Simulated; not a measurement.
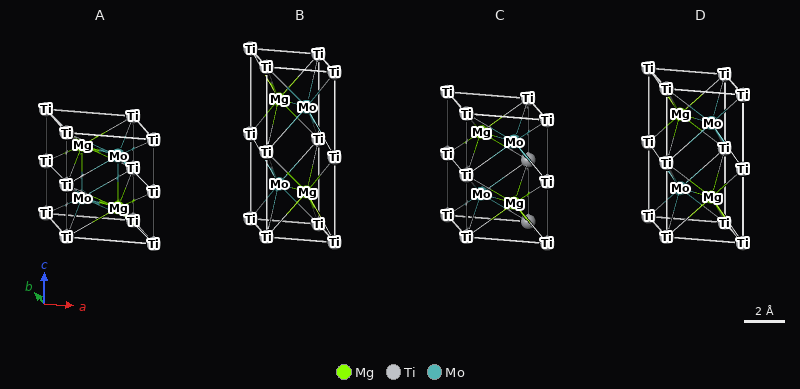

4 geometries from one relaxation of solid MgTiMo (built on the KZnP type) (coarse preliminary run), in shuffled order. Style: ball-and-stick. Shown: the cell of the calculation, slightly off an axis.

Case: KZnP type (P6_3/mmc, No. 194).

The calculation used DFT PBE, scalar-relativistic, plane waves, PAW. (plane-wave cutoff 420 eV; k-point mesh 6 × 6 × 2; occupations gaussian; smearing width 0.1 eV; no spin polarisation; cell and atoms relaxed; force threshold 0.04 eV/Å; at most 70 steps)

Question: Put them in the order of the run, from the start to the converged end.

Answer: B, D, C, A. They are steps 0, 3, 6, 14, at +2098 meV per atom, +994 meV per atom, +367 meV per atom relative to the last. Over 12 accepted moves (14 points after the start) the energy falls by 2098 meV per atom. All forces vanish by symmetry, so only the cell relaxes. Pressure: 28.31 GPa at the start and 0.09 GPa at the end. The SCF was repeated twice at an unchanged geometry on a basis and grid sized afresh for the cell, which shifted the energy by 69.5 meV per atom at most. No atom moves by more than 0.005 Å relative to the cell. Cell: a = b 3.605 → 4.621 Å (+28.2 %), c 8.938 → 5.479 Å (−38.7 %). Volume +0.7 %. Some distances before and after: Mg–Mo 4.469 → 2.739 Å, Ti–Ti 4.469 → 2.739 Å, Mg–Mo 2.081 → 2.668 Å, Mo–Ti 3.054 → 2.999 Å. New bonds form, among them: Mg–Mo (4.47 → 2.74 Å), Ti–Ti (4.47 → 2.74 Å). The space group stays P6_3/mmc (No. 194). Cost: 50 s on 1 thread of Arm Neoverse V2 (shared host), peak memory 0.4 GiB.
